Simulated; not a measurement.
```sh
dft run in.yaml --threads 2 --pin off --events-out ev --progress --plain --max-ram 4352MiB
```

```yaml
crystal:
  periodic: [false, false, false]
  atoms:
    - {symbol: F, position_ang: [-0.017836, -2.055376, 2.626476]}
    - {symbol: Al, position_ang: [1.286327, -0.265909, 1.322545]}
    - {symbol: C, position_ang: [-0.031092, 1.067361, -0.725689]}
    - {symbol: C, position_ang: [-0.280481, 0.110300, 0.175448]}
    - {symbol: H, position_ang: [0.944699, 1.558099, -0.784424]}
    - {symbol: H, position_ang: [-0.755756, 1.427695, -1.455140]}
    - {symbol: H, position_ang: [0.718491, -2.228624, 3.162654]}
    - {symbol: H, position_ang: [-1.277758, -0.330605, 0.171020]}
basis:
  gaussian: {orbitals: def2-TZVPP}
hamiltonian: {xc: pbe, dispersion: d4}
```

What structure does this define?

Formula C₂H₄AlF. Judged by distances it falls into 2 fragments: HF, C2H3Al. The point group is Cs. All atoms lie on one plane. Coordination: 2 C trigonal planar.

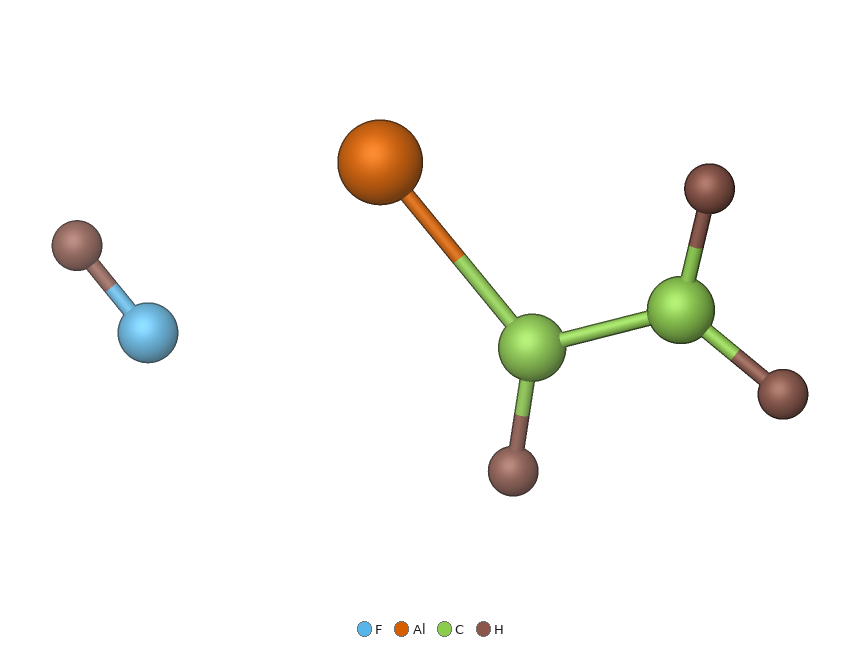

The PBE-D4/def2-TZVPP run behind this (8 atoms in its input) took 2.1 s (wall time) on 2 threads of Arm Neoverse V1. The host was shared, and the program was a development build.
